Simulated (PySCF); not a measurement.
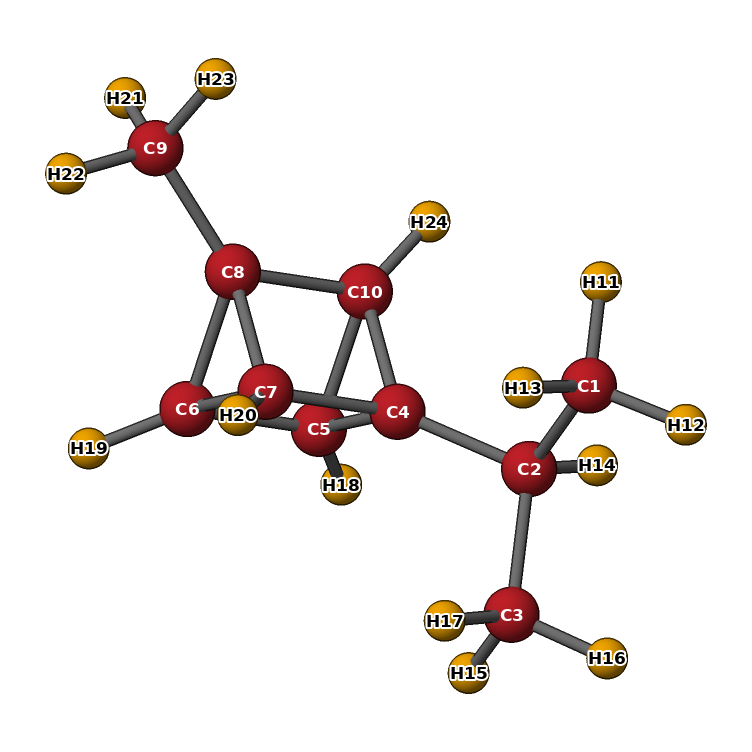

The questions are on Hirshfeld charges. Computed geometry: GFN2-xTB optimisation. No frequency run is at hand to confirm it as a minimum. Level of theory: PBE0/pcSseg-1, gas phase (PySCF 2.14.0).

### Which atom carries the highest charge (most positive or least negative)?

H18, H19, H20, H22, H24 (0.05 e).

### And the lowest?

C1, C3, C9 (−0.12 e).

Give the Hirshfeld charges atom by atom.

```json
{"atom": "C1", "value (e)": "−0.12"}
{"atom": "C2", "value (e)": "−0.02"}
{"atom": "C3", "value (e)": "−0.12"}
{"atom": "C4", "value (e)": "0.01"}
{"atom": "C5", "value (e)": "−0.05"}
{"atom": "C6", "value (e)": "−0.05"}
{"atom": "C7", "value (e)": "−0.06"}
{"atom": "C8", "value (e)": "0.01"}
{"atom": "C9", "value (e)": "−0.12"}
{"atom": "C10", "value (e)": "−0.06"}
{"atom": "H11", "value (e)": "0.04"}
{"atom": "H12", "value (e)": "0.04"}
{"atom": "H13", "value (e)": "0.04"}
{"atom": "H14", "value (e)": "0.04"}
{"atom": "H15", "value (e)": "0.04"}
{"atom": "H16", "value (e)": "0.04"}
{"atom": "H17", "value (e)": "0.04"}
{"atom": "H18", "value (e)": "0.05"}
{"atom": "H19", "value (e)": "0.05"}
{"atom": "H20", "value (e)": "0.05"}
{"atom": "H21", "value (e)": "0.04"}
{"atom": "H22", "value (e)": "0.05"}
{"atom": "H23", "value (e)": "0.04"}
{"atom": "H24", "value (e)": "0.05"}
```

Time and hardware: the PBE0/pcSseg-1 NMR shielding run behind this (24 atoms in its input) took 52 s on one thread (processor not recorded).
